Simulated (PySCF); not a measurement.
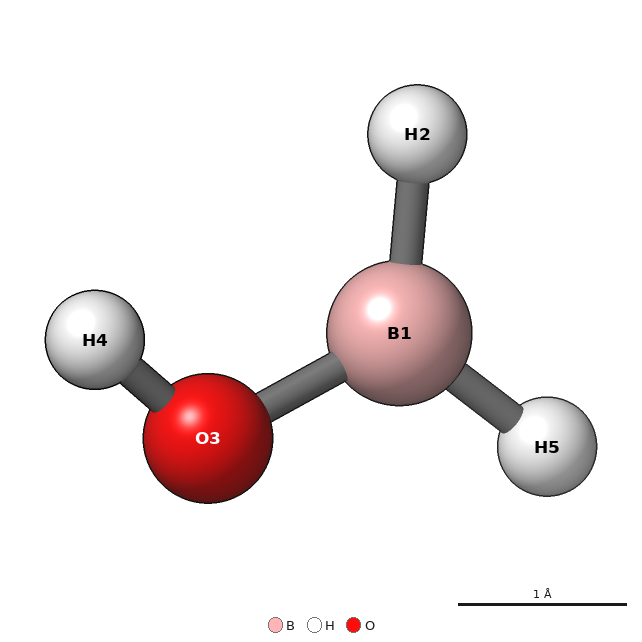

Numbered structure. The computed structure is the end point of a PBE0-D4/def2-TZVP optimisation. No frequency run is at hand to confirm it as a minimum.

Which atoms are bonded, and how long are the bonds?

| bond | length (Å) |
| --- | --- |
| B1–H2 | 1.202 |
| B1–O3 | 1.348 |
| B1–H5 | 1.196 |
| O3–H4 | 0.961 |

The PBE0-D4/def2-TZVP run behind this (5 atoms in its input) needed 24 s of wall time on 4 threads of Arm Neoverse V2. The host was shared with other jobs, which can slow a run.
